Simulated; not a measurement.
# Calculations on CH$_{4}$N$_{2}$O and related structures

### Relaxation

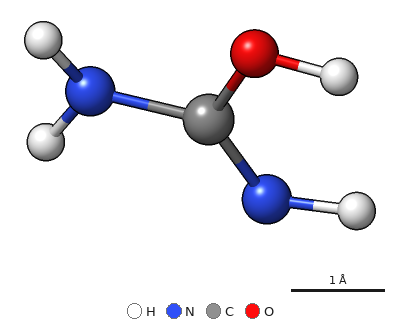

CH4N2O, before the relaxation. A ball-and-stick model, seen from a free direction.



Level of theory: RKS PBE0-D4/def2-TZVP.

Input file:
```yaml
crystal:
  periodic: [false, false, false]
  atoms:
    - {symbol: H, position_ang: [0.321065, -1.601840, 0.240132]}
    - {symbol: N, position_ang: [0.045024, -1.088156, -0.584073]}
    - {symbol: C, position_ang: [-0.147726, 0.231401, -0.446979]}
    - {symbol: O, position_ang: [-0.630260, 0.784721, -1.574878]}
    - {symbol: N, position_ang: [0.128577, 0.842480, 0.645319]}
    - {symbol: H, position_ang: [-0.327339, -1.560487, -1.385109]}
    - {symbol: H, position_ang: [-0.763261, 1.726767, -1.436978]}
    - {symbol: H, position_ang: [-0.014405, 1.841527, 0.630983]}
basis:
  gaussian: {orbitals: def2-TZVP}
hamiltonian: {xc: pbe0, dispersion: d4}
relax: {f_tol: 0.005, max_steps: 200}
```

**What does the optimiser find from here?**

After 8 geometry steps the energy has fallen by 0.036 eV. Largest force component: 1.3 eV/Å at the start, 0.0035 eV/Å at the end. The atom that moves furthest after the best rigid fit is N2 (0.088 Å). By element the largest moves are N 0.088 Å, H 0.076 Å, C 0.034 Å, O 0.023 Å. Some distances before and after: N2–C3 1.341 → 1.362 Å, C3–N5 1.282 → 1.268 Å, C3–O4 1.346 → 1.359 Å, H1–N2 1.010 → 1.004 Å. Bond angles that change, for instance: H1–N2–H6 121.0° → 117.0°, C3–N5–H8 115.4° → 112.8°, C3–N2–H6 119.5° → 117.1°. The run took about 40 core-seconds on a shared host.

Final geometry:

```xyz
8

H     0.2935   -1.6023    0.2250
N     0.1261   -1.0828   -0.6179
C    -0.1192    0.2447   -0.4343
O    -0.6093    0.7810   -1.5825
N     0.1276    0.8343    0.6610
H    -0.3896   -1.5472   -1.3440
H    -0.7746    1.7160   -1.4354
H    -0.0429    1.8327    0.6164
```

After the run, drawn alike:

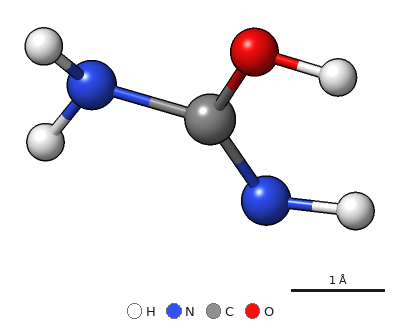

### Relaxation

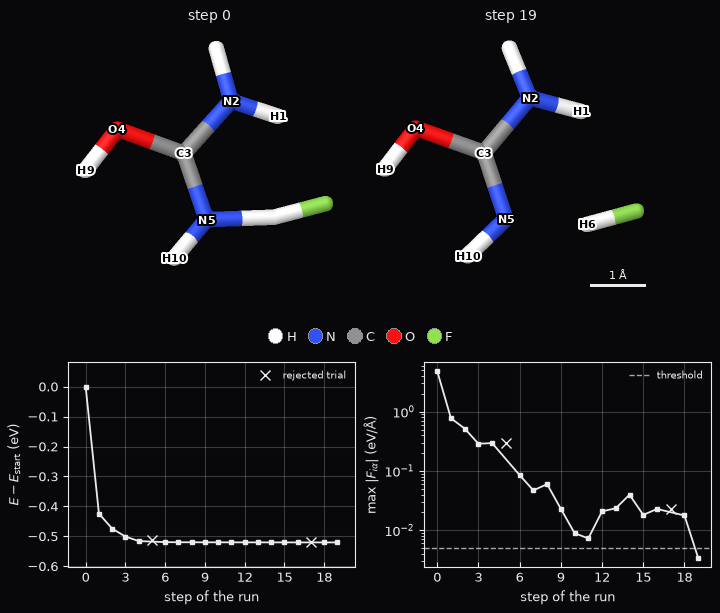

First and last geometry of a relaxation of CH5FN2O (started from a transition state, displaced along its imaginary mode), with the history of the run. Style: stick. Shown at a tilt.

Computed with an electronic-structure code, RKS PBE0-D4/def2-TZVP. Set-up: force threshold 0.005 eV/Å; at most 200 steps.

> Read the history and describe the run.

It converged. The energy falls by 0.520 eV in 17 accepted moves (19 points after the start). The largest force component goes from 4.9 to 0.0034 eV/Å. The line search rejected the trial steps at points 5, 17 of the run, counted from 0. An H atom moves most after the best rigid fit: 0.26 Å. By element the largest moves are H 0.26 Å, F 0.24 Å, N 0.10 Å, O 0.07 Å, C 0.04 Å. Among the contacts that change: H–N 1.276 → 1.548 Å, H–N 0.920 → 1.010 Å, F–H 1.007 → 0.985 Å, C–O 1.333 → 1.346 Å. Among the angles between lasting bonds that change: C–N–H 123.0° → 119.5°, N–C–N 118.4° → 121.7°, C–N–H 118.3° → 115.4°. The run took about 2.2 core-minutes on a shared host.

| step | E − E(0), eV | largest force component, eV/Å | note |
| --- | --- | --- | --- |
| 0 | 0.0000 | 4.8510 |  |
| 1 | -0.4239 | 0.7763 |  |
| 2 | -0.4742 | 0.5205 |  |
| 3 | -0.5007 | 0.2886 |  |
| 4 | -0.5158 | 0.2958 |  |
| 5 | -0.5137 | 0.3024 | rejected |
| 6 | -0.5193 | 0.0854 |  |
| 7 | -0.5197 | 0.0471 |  |
| 8 | -0.5197 | 0.0601 |  |
| 9 | -0.5199 | 0.0230 |  |
| 10 | -0.5199 | 0.0090 |  |
| 11 | -0.5200 | 0.0073 |  |
| 12 | -0.5200 | 0.0209 |  |
| 13 | -0.5201 | 0.0235 |  |
| 14 | -0.5201 | 0.0398 |  |
| 15 | -0.5202 | 0.0182 |  |
| 16 | -0.5202 | 0.0229 |  |
| 17 | -0.5202 | 0.0232 | rejected |
| 18 | -0.5202 | 0.0178 |  |
| 19 | -0.5202 | 0.0034 |  |

### Reaction

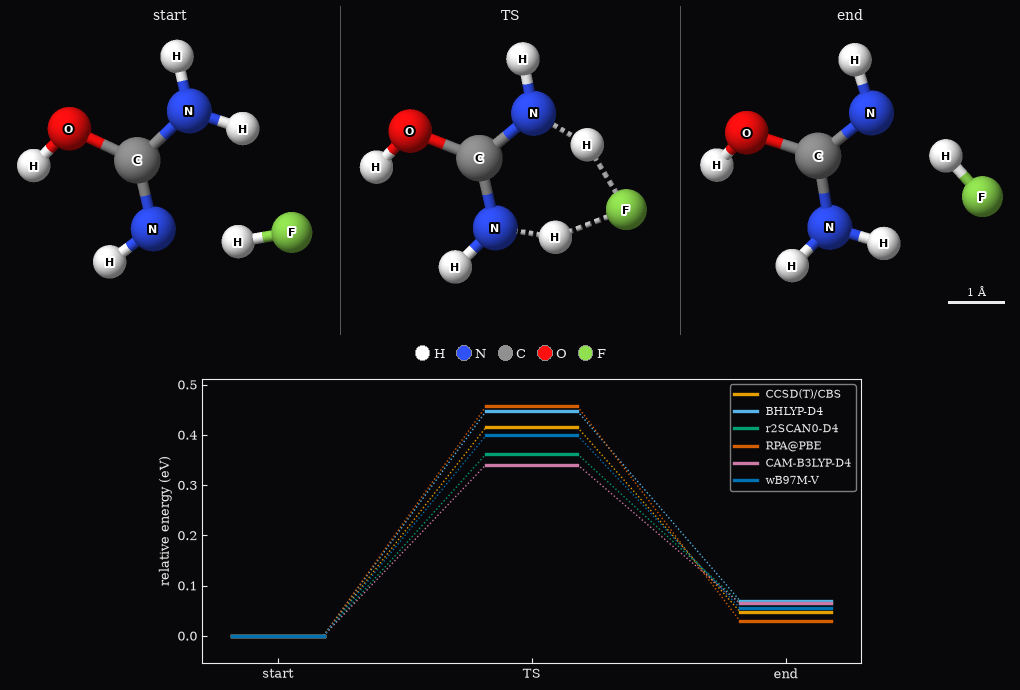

A reaction step of CH5FN2O, with its energy diagram. The picture is a ball-and-stick view, seen from a free direction. Dashed sticks mark bonds that form or break.

Stationary points at PBE0-D4/def2-TZVP, single-point energies with CCSD(T)/CBS, BHLYP-D4, r2SCAN0-D4, RPA@PBE, CAM-B3LYP-D4, wB97M-V (def2-TZVPP where no basis is named). The energies are electronic, without zero-point or thermal terms, and both ends are the minima reached downhill from the saddle, with any fragments still in contact. CCSD(T)/CBS stands for a frozen-core estimate: MP2 correlation extrapolated from def2-TZVPP and def2-QZVPP, CCSD(T) minus MP2 from the smaller set.

Question: Describe the step and its energetics.

Answer: From the start over the saddle to the end, bonds form: F–H (2.09 → 1.37 → 0.99 Å), H–N (1.55 → 1.10 → 1.02 Å). Bonds break: H–N (1.01 → 1.12 → 1.54 Å), F–H (0.98 → 1.41 → 2.05 Å). The saddle has one imaginary mode, 526i cm⁻¹. With CCSD(T)/CBS the barrier is 0.42 eV from the start and 0.37 eV from the end, and the end lies 0.05 eV above the start.

```
       level  barrier from the start (eV)  barrier from the end (eV)  the end less the start (eV)
 CCSD(T)/CBS                         0.42                       0.37                         0.05
    BHLYP-D4                         0.45                       0.38                         0.07
  r2SCAN0-D4                         0.36                       0.30                         0.07
     RPA@PBE                         0.46                       0.43                         0.03
CAM-B3LYP-D4                         0.34                       0.28                         0.06
     wB97M-V                         0.40                       0.34                         0.06
```

Against CCSD(T)/CBS, wB97M-V comes closest on the barrier from the start (−0.02 eV) and CAM-B3LYP-D4 misses most (−0.07 eV).
